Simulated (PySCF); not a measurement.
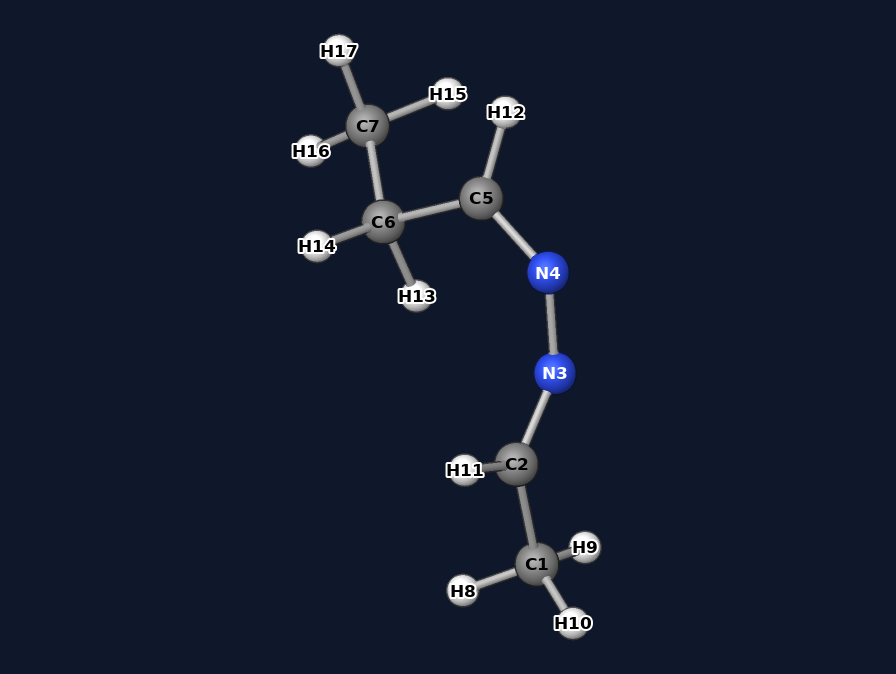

The questions are on isotropic NMR shieldings of the H atoms. Geometry: a distorted geometry made from a computed GFN2-xTB structure, not a minimum. Properties computed with GIAO PBE0/pcSseg-1 NMR shielding, non-relativistic, gas phase (PySCF 2.14.0).

Q: Which H atom is the most shielded (lowest chemical shift)?

A: H8 (30.66 ppm).

Q: Which H atom is the least shielded (highest chemical shift)?

A: H11 (24.65 ppm).

Q: How wide is the range of H shifts?

A: 6.01 ppm.

Give the isotropic NMR shieldings of the H atoms atom by atom.

```json
{"atom": "H8", "σ (ppm)": "30.66"}
{"atom": "H9", "σ (ppm)": "30.40"}
{"atom": "H10", "σ (ppm)": "30.50"}
{"atom": "H11", "σ (ppm)": "24.65"}
{"atom": "H12", "σ (ppm)": "24.76"}
{"atom": "H13", "σ (ppm)": "27.63"}
{"atom": "H14", "σ (ppm)": "28.00"}
{"atom": "H15", "σ (ppm)": "28.73"}
{"atom": "H16", "σ (ppm)": "28.04"}
{"atom": "H17", "σ (ppm)": "29.05"}
```

Cost: the PBE0/pcSseg-1 NMR shielding run behind this (17 atoms in its input) took 27 s (wall time) on one thread of Arm Neoverse V1, with a peak memory of 0.74 GiB. The host was shared with other jobs.
